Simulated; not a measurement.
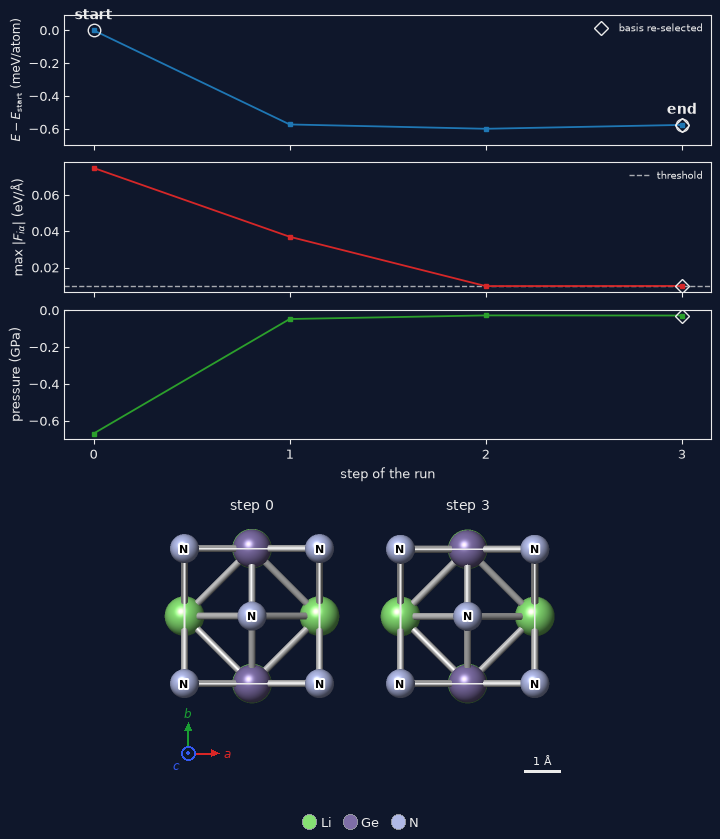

First and last geometry of a relaxation of a crystal of LiGeN (built on the CaClF-129 type type), with the history of the run. The picture is a ball-and-stick view of the cell of the calculation, seen along the c axis.

These are results of DFT, r2SCAN+rVV10, plane waves, PAW, not measurements. Set-up: plane-wave cutoff 500 eV; k-point mesh 6 × 6 × 4; occupations fermi dirac; smearing width 0.03 eV; no spin polarisation; cell and atoms relaxed; force threshold 0.01 eV/Å; at most 120 steps.

Question: What do the curves and the structures tell?

Answer: It converged. The energy falls by 0.6 meV per atom in 2 accepted moves (3 points after the start). Largest force component: 0.075 eV/Å at the start, 0.0099 eV/Å at the end. Pressure: −0.67 GPa at the start and −0.03 GPa at the end. At 1 point the geometry stayed and the basis and grid were re-selected for the new cell (energy shift of less than 0.05 meV per atom at most each time). The largest moves relative to the cell, 0.010 Å, are those of Ge atoms. Largest moves by element: Ge 0.010 Å, Li 0.002 Å. N stays in place. The drawn cell changes as follows: a = b 3.765 → 3.745 Å (−0.5 %), c 5.278 → 5.299 Å (+0.4 %); the volume changes by −0.6 %. Some distances before and after: Ge–Li 2.581 → 2.599 Å, Ge–Li 2.796 → 2.780 Å, Li–N 2.548 → 2.544 Å. The space group stays P4/nmm (No. 129).

Timing: the r2SCAN+rVV10 relaxation behind this (6 atoms in its input) needed 45 s of wall time on 2 threads of Arm Neoverse N1, with a peak memory of 0.61 GiB. Command: `dft run input.yaml --threads 2 --pin off --max-ram 2211MiB --backend cpu --events-out ev --progress --plain --runs-dir out`. The host was shared, so the time is rough. The program was a development build.
